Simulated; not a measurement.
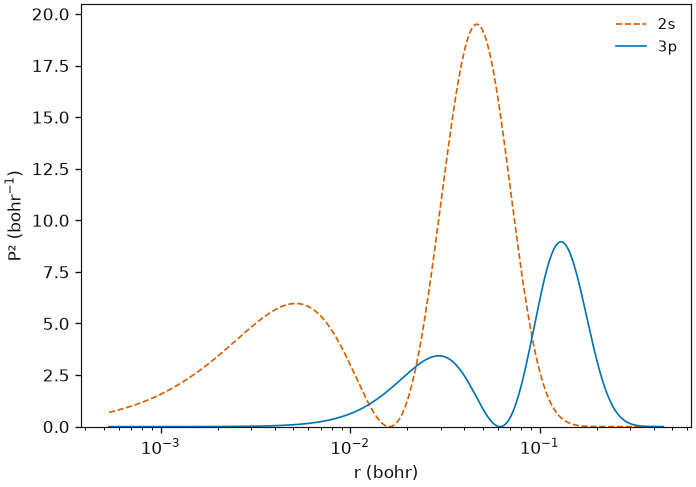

System: Pu⁷⁶⁺ (Z = 94, 18 electrons), configuration [Ar]. Computed with the in-house radial solver: scalar-relativistic Kohn-Sham, PBEsol, spin-polarised, spherical densities, finite nucleus.

```
Z 94
configuration [Ar]
relativity scalar-relativistic
functional pbe_sol,pbe_sol
spin polarised
nucleus finite rms 5.8948 fm
c 137.035999084
```

The plot shows the radial probability densities P² of 3p and 2s.

Q: Describe it and give its main numbers.

Answer: 2s: outer maximum at 0.0466 bohr, ⟨r⟩ = 0.0551 bohr, 1 node, eigenvalue −29.56 keV; 3p: outer maximum at 0.130 bohr, ⟨r⟩ = 0.138 bohr, 1 node, eigenvalue −10.46 keV.

Run time: the run behind this took 0.15 s on one thread (processor not recorded).
